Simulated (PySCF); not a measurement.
# [Ag(CN)3]2- (C3AgN3, charge −2): electronic structure

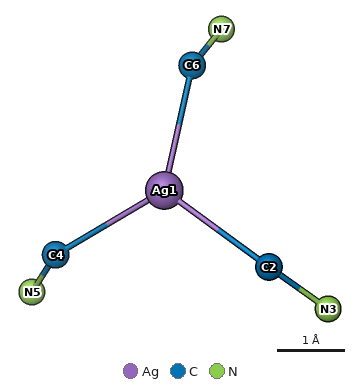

The molecule, with its atoms numbered as below. No frequency check shows the geometry to be a minimum.

Geometry (Å), atoms numbered from 1:

```
Ag1      0.0013    0.0000    0.3566
C2       2.0274   -0.2231    0.0334
N3       2.8155   -0.3094   -0.8286
C4      -1.2089   -1.6453    0.0347
N5      -1.6782   -2.2850   -0.8268
C6      -0.8225    1.8685    0.0346
N7      -1.1423    2.5945   -0.8270
```

## 1. Bonding charge

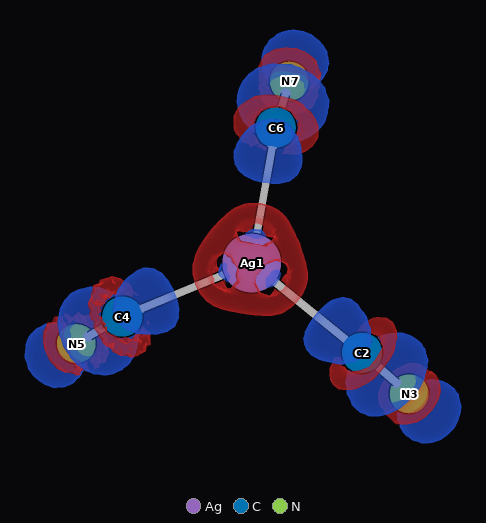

Deformation density (molecule less spherical, spin-averaged free atoms at the same positions), surfaces at ±0.1 e/Å³; blue: gain, red: loss.

Level of theory: TPSS/def2-SVPD (PySCF), at a geometry from GFN2-xTB. Core potentials replace the inner electrons of Ag; spin–orbit coupling isn't included. The highest occupied orbitals have positive energy: in the gas phase this ion holds its electrons only through the finite basis.

Q: How much density has each bond gained at its critical point, relative to the free atoms?

A: C6–N7, C2–N3 and C4–N5: +0.86 e/Å³ at the bond critical point (bond length 1.17 Å). Ag1–C2: +0.04 e/Å³ at the bond critical point (bond length 2.06 Å); up to 0.6 Å beside the axis the gain reaches +0.18 e/Å³. Ag1–C6 and Ag1–C4: +0.04 e/Å³ at the bond critical point (bond length 2.07 Å); up to 0.6 Å beside the axis the gain reaches +0.18 e/Å³. In all, 2.8 electrons gather in the regions of gain relative to the promolecule of neutral atoms (this includes the anion's extra charge). A small or negative value marks a very polar bond, one between electron-rich atoms, whose free-atom densities already overlap strongly, a long bond to a heavier atom, or a closed-shell contact such as a hydrogen bond.

## 2. Bond critical points

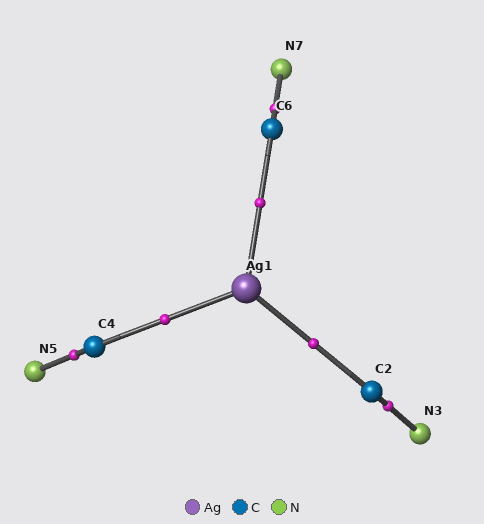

Molecular graph of the electron density (QTAIM): bond paths, bond critical points (magenta), ring points (cyan, if any); weak paths are dashed.

Q: How many critical points of each kind are there, and does the count close?

A: 7 nuclei, 6 bond, 0 ring and 0 cage critical points: 7 − 6 + 0 − 0 = 1, as the Poincaré–Hopf relation requires.

Q: Give the properties at the bond critical points.

A:
```csv
bond,length (Å),ρ (a.u.),∇²ρ (a.u.),ε,H (a.u.)
C6–N7 (3 alike),1.171,0.463,−0.07,0.00,−0.879
Ag1–C2,2.064,0.102,+0.29,0.05,−0.035
Ag1–C6 (2 alike),2.067,0.101,+0.28,0.05,−0.034
```

Q: What kind of interaction is C6–N7?

A: Shared-shell (covalent): ρ = 0.463, ∇²ρ = −0.07, H = −0.879 a.u.

## 3. Electrostatic potential

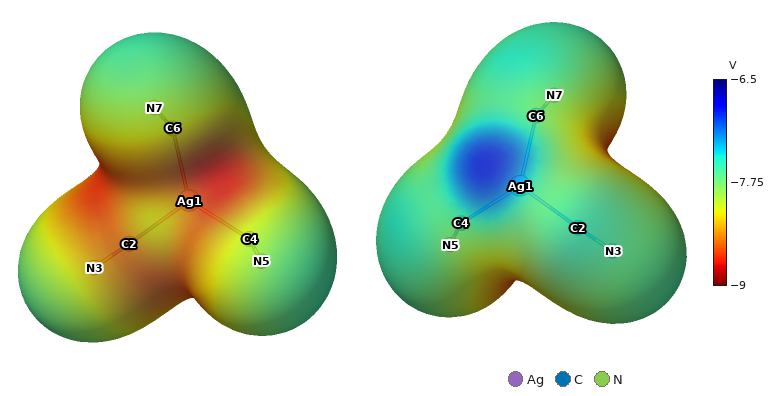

Electrostatic potential on the surface of electron density 0.001 a.u. (back view left, front view right).

Q: Where are the extremes of the potential on the surface?

A: Highest: −6.93 V, 2.2 Å from Ag1. Lowest: −8.68 V, near C4 (2.22 Å), C6 (2.40 Å) and N5 (2.44 Å), and at like points elsewhere. The surface is sampled at points, so like sites can differ by a few per cent and only the strongest of them is named.

Cost: the PySCF run behind this (7 atoms in its input) needed 46 s of wall time on one thread of Arm Neoverse V2. The host was shared with other jobs.
